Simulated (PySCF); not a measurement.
**Si$_{2}$N$_{2}$H$_{6}$S: geometry relaxation**

- system: Si$_{2}$N$_{2}$H$_{6}$S, SMILES S[SiH]1N[SiH2]N1
- method: PBE0-D3(BJ)/def2-SVP geometry optimisation, gas phase (PySCF 2.14.0)

It belongs to a series of runs on one base structure; here: H on Si replaced by SH.

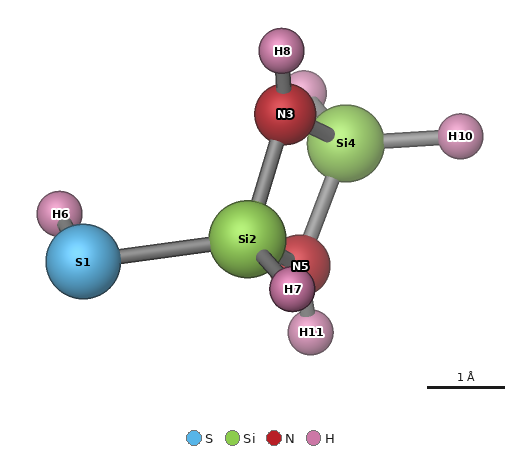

**Figure 1.** The starting structure (ball-and-stick view, seen at a tilt; atoms are numbered from 1 in the order of the input). Bond lengths as drawn: H–N 1.00 Å, H–S 1.31 Å, H–Si 1.43 to 1.50 Å, N–Si 1.70 to 1.74 Å and S–Si 2.16 Å.

## Results in brief

- outcome: converged
- total energy: −1089.515986 hartree
- dipole moment: 1.40 D
- point group: C1
- hardware: 1 CPU thread, shared host
- wall time: 58 s
- peak memory: 0.47 GiB

## Input file
```
{"job": {"xc": "PBE0", "basis": "def2-SVP", "d3": "d3bj", "grid": 1, "shake": 0.01, "kind": "geom"}, "charge": 0, "multiplicity": 1}
S      2.705080     0.699070     0.145180
Si     0.611670     0.638680     0.674620
N     -0.092240    -0.950510     0.703480
Si    -1.276110    -0.648470    -0.481940
N     -0.502970     0.878010    -0.638080
H      2.592780    -0.073570    -0.908720
H      0.482820     1.476350     1.853050
H      0.077310    -1.702440     1.346780
H     -1.180300    -1.484930    -1.642780
H     -2.654120    -0.555980     0.090590
H     -0.725820     1.697960    -1.157840
```

The first line tells a small driver script what to run in PySCF; the rest is the geometry in Å.

Command:
```bash
OMP_NUM_THREADS=1 python <driver script> task.json out
```

## Log
```
step   0  E = -1089.50773229  max force = 0.029143
step   1  E = -1089.51470555  max force = 0.008066
step   2  E = -1089.51569148  max force = 0.003773
step   3  E = -1089.51590465  max force = 0.001739
step   4  E = -1089.51596218  max force = 0.001044
step   5  E = -1089.51598072  max force = 0.000546
step   6  E = -1089.51598611  max force = 0.000291
optimisation converged
```

## Trajectory as extended XYZ (Å, eV, eV/Å), 7 frames, from step=0 to step=6
```
11
Properties=species:S:1:pos:R:3:forces:R:3 step=0 energy=-29647.01548
S     2.7051    0.6991    0.1452   -0.0266   0.8638   1.1837
Si    0.6117    0.6387    0.6746    0.1423  -0.8495  -1.2761
N    -0.0922   -0.9505    0.7035    0.9764  -0.7354   1.4986
Si   -1.2761   -0.6485   -0.4819   -0.5574   0.6079   0.6331
N    -0.5030    0.8780   -0.6381    0.2132   1.0639  -0.1838
H     2.5928   -0.0736   -0.9087   -0.2425  -0.6890  -0.8898
H     0.4828    1.4764    1.8531    0.0566   0.4439   0.5931
H     0.0773   -1.7024    1.3468    0.0051  -0.2839   0.1186
H    -1.1803   -1.4849   -1.6428   -0.2426  -0.7761  -1.0041
H    -2.6541   -0.5560    0.0906   -0.1883  -0.2040  -0.2770
H    -0.7258    1.6980   -1.1578   -0.1363   0.5583  -0.3964
11
Properties=species:S:1:pos:R:3:forces:R:3 step=1 energy=-29647.20523
S     2.7062    0.7742    0.0501   -0.1501  -0.3518  -0.3500
Si    0.6552    0.6048    0.6441    0.0210   0.3792   0.3477
N    -0.0834   -0.9624    0.8321   -0.0601   0.2079  -0.4148
Si   -1.2721   -0.6416   -0.4164   -0.3323  -0.2959  -0.2191
N    -0.5457    0.9407   -0.5753    0.0693  -0.4007   0.1791
H     2.5295    0.0022   -1.0638    0.1058   0.2153   0.2828
H     0.6354    1.4704    1.8634    0.0120  -0.0355  -0.0603
H     0.1574   -1.7772    1.3764    0.0103   0.0193  -0.0292
H    -1.2466   -1.5293   -1.6358    0.2195   0.1187   0.1129
H    -2.7136   -0.6935   -0.0062    0.0860   0.1453   0.1693
H    -0.7593    1.7602   -1.1224    0.0186  -0.0018  -0.0184
11
Properties=species:S:1:pos:R:3:forces:R:3 step=2 energy=-29647.23206
S     2.7000    0.7560    0.0430   -0.0231  -0.0910  -0.0425
Si    0.6529    0.6158    0.6520   -0.0800   0.1677   0.1023
N    -0.0867   -0.9485    0.8156    0.0554  -0.1940   0.0113
Si   -1.2843   -0.6452   -0.4179   -0.0975  -0.1341  -0.1169
N    -0.5504    0.9292   -0.5660   -0.0348   0.1066  -0.0831
H     2.5325   -0.0092   -1.0610    0.0057   0.0268   0.0396
H     0.6354    1.4791    1.8684    0.0322   0.0028  -0.0207
H     0.1617   -1.7657    1.3517    0.0146  -0.0155   0.0139
H    -1.2179   -1.5228   -1.6331    0.0803   0.0310   0.0235
H    -2.7179   -0.6862    0.0115    0.0394   0.0826   0.0944
H    -0.7622    1.7461   -1.1179    0.0079   0.0171  -0.0218
11
Properties=species:S:1:pos:R:3:forces:R:3 step=3 energy=-29647.23786
S     2.6912    0.7418    0.0390    0.0410   0.0135   0.0558
Si    0.6462    0.6222    0.6540   -0.0894   0.0311   0.0144
N    -0.0829   -0.9514    0.8118    0.0378  -0.0523   0.0046
Si   -1.2846   -0.6447   -0.4178   -0.0008  -0.0727  -0.0544
N    -0.5564    0.9339   -0.5676   -0.0133   0.0673  -0.0037
H     2.5193   -0.0250   -1.0579   -0.0240  -0.0389  -0.0453
H     0.6346    1.4859    1.8682    0.0215   0.0166  -0.0020
H     0.1719   -1.7704    1.3431    0.0078   0.0105   0.0029
H    -1.1964   -1.5163   -1.6319    0.0013  -0.0067  -0.0146
H    -2.7120   -0.6769    0.0279    0.0089   0.0371   0.0397
H    -0.7681    1.7496   -1.1224    0.0093  -0.0055   0.0027
11
Properties=species:S:1:pos:R:3:forces:R:3 step=4 energy=-29647.23942
S     2.6887    0.7326    0.0378    0.0327   0.0095   0.0233
Si    0.6428    0.6269    0.6538   -0.0537  -0.0041  -0.0066
N    -0.0774   -0.9519    0.8074    0.0123   0.0032  -0.0101
Si   -1.2836   -0.6453   -0.4187    0.0336  -0.0258  -0.0195
N    -0.5605    0.9376   -0.5676   -0.0023   0.0175   0.0272
H     2.5059   -0.0411   -1.0540   -0.0125  -0.0196  -0.0179
H     0.6362    1.4926    1.8667    0.0071   0.0125  -0.0026
H     0.1833   -1.7703    1.3366    0.0050   0.0055   0.0040
H    -1.1924   -1.5148   -1.6342   -0.0244  -0.0055  -0.0078
H    -2.7066   -0.6708    0.0405   -0.0008   0.0087   0.0081
H    -0.7733    1.7530   -1.1221    0.0031  -0.0019   0.0019
11
Properties=species:S:1:pos:R:3:forces:R:3 step=5 energy=-29647.23993
S     2.6894    0.7270    0.0357    0.0079  -0.0010  -0.0026
Si    0.6420    0.6300    0.6521   -0.0101  -0.0070  -0.0045
N    -0.0721   -0.9516    0.8034    0.0001   0.0088  -0.0142
Si   -1.2829   -0.6458   -0.4186    0.0281   0.0038   0.0045
N    -0.5636    0.9400   -0.5665   -0.0006  -0.0054   0.0207
H     2.4985   -0.0545   -1.0505    0.0003  -0.0035   0.0026
H     0.6389    1.4982    1.8636   -0.0020   0.0061  -0.0046
H     0.1933   -1.7690    1.3318    0.0010   0.0027   0.0017
H    -1.1993   -1.5143   -1.6356   -0.0197   0.0001  -0.0003
H    -2.7027   -0.6671    0.0507   -0.0041  -0.0043  -0.0037
H    -0.7785    1.7557   -1.1197   -0.0008  -0.0003   0.0002
11
Properties=species:S:1:pos:R:3:forces:R:3 step=6 energy=-29647.24007
S     2.6910    0.7241    0.0318   -0.0069  -0.0032  -0.0086
Si    0.6430    0.6316    0.6496    0.0150  -0.0035  -0.0012
N    -0.0680   -0.9512    0.8006   -0.0010   0.0021  -0.0109
Si   -1.2834   -0.6454   -0.4168    0.0072   0.0146   0.0132
N    -0.5658    0.9414   -0.5651   -0.0018  -0.0084   0.0056
H     2.4972   -0.0644   -1.0491    0.0045   0.0009   0.0068
H     0.6423    1.5019    1.8596   -0.0044   0.0022  -0.0038
H     0.2004   -1.7679    1.3283   -0.0011  -0.0003   0.0010
H    -1.2096   -1.5135   -1.6348   -0.0069   0.0023   0.0017
H    -2.7011   -0.6653    0.0593   -0.0026  -0.0066  -0.0039
H    -0.7830    1.7574   -1.1170   -0.0021   0.0000  -0.0001
```

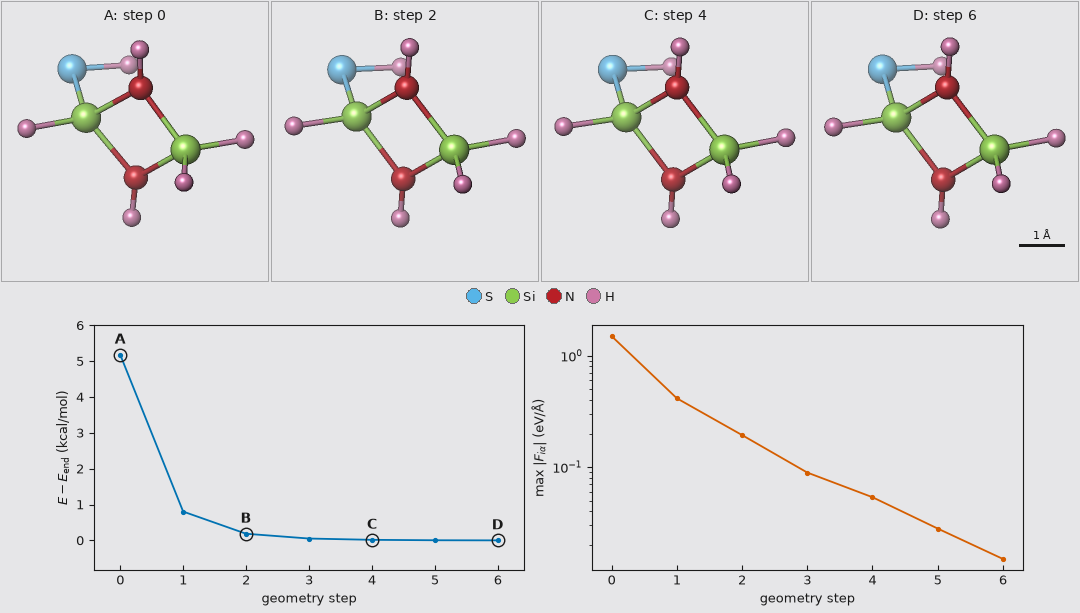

**Figure 2.** Frames of the relaxation (ball-and-stick view, seen at a tilt) above the curves, on which the letters mark them (steps are counted from 0).

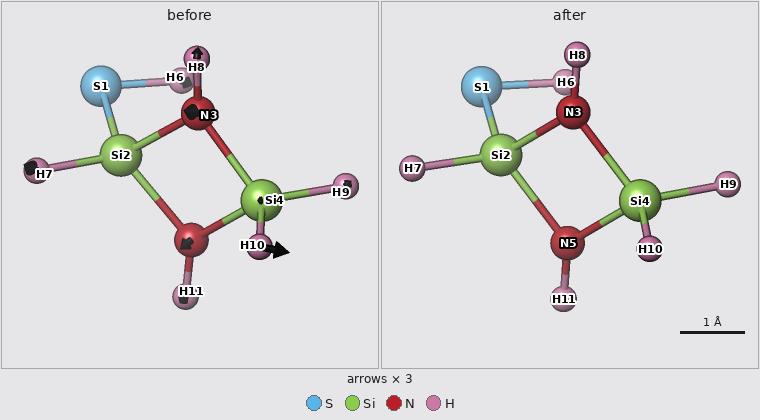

**Figure 3.** Before (left) and after (right) the relaxation, at one scale (ball-and-stick view, seen at a tilt). The black arrows give the displacements, magnified 3 times. H10 moves most after the best rigid fit: 0.16 Å. By element the largest moves are H 0.16 Å, N 0.11 Å, Si 0.03 Å, S 0.01 Å. Among the contacts that change: Si4–H9 1.434 → 1.497 Å, N3–Si4 1.702 → 1.747 Å, S1–H6 1.312 → 1.352 Å, Si2–H7 1.452 → 1.491 Å. Among the angles that change: H9–Si4–H10 114.1° → 107.3°, S1–Si2–H7 105.6° → 102.1°, N3–Si2–N5 83.0° → 86.5°. After 6 geometry steps the energy has fallen by 5.18 kcal/mol. Largest force component: 1.5 eV/Å at the start, 0.015 eV/Å at the end. (Atoms are counted from 1 in the order of the input.)

Hardware: one thread of Arm Neoverse N1. The machine was shared with other jobs.
